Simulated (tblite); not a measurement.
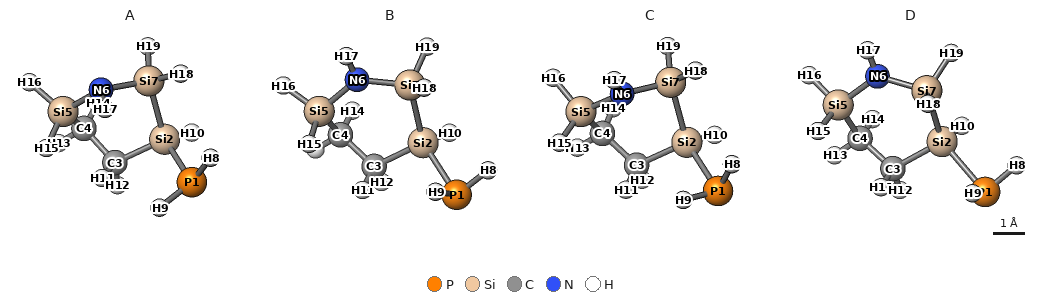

4 geometries from one relaxation of C2H12NPSi3, in shuffled order. The picture is a ball-and-stick view, seen at a tilt.

The calculation used tblite 0.8.0, GFN2-xTB geometry optimisation, gas phase. 

**Order the frames from highest to lowest energy.**

A, C, B, D. They are steps 0, 37, 100, 170, at +1.381 eV, +0.120 eV, +0.034 eV relative to the last. H17 moves most after the best rigid fit: 2.22 Å. Largest moves by element: H 2.22 Å, P 0.84 Å, Si 0.76 Å, N 0.73 Å, C 0.35 Å. Some distances before and after: P1–H8 1.465 → 1.380 Å, Si2–Si7 2.244 → 2.323 Å, Si2–C3 1.864 → 1.914 Å, N6–Si7 1.780 → 1.737 Å. Among the angles between lasting bonds that change: H8–P1–H9 109.1° → 92.1°, Si5–N6–Si7 114.2° → 130.2°, Si2–P1–H8 108.1° → 93.8°. Among other motions, torsion angles change about Si2–Si7 by about 60°. Over 170 geometry steps the energy falls by 1.381 eV. The run took 3.5 s on 1 thread of Arm Neoverse N1 (shared host).
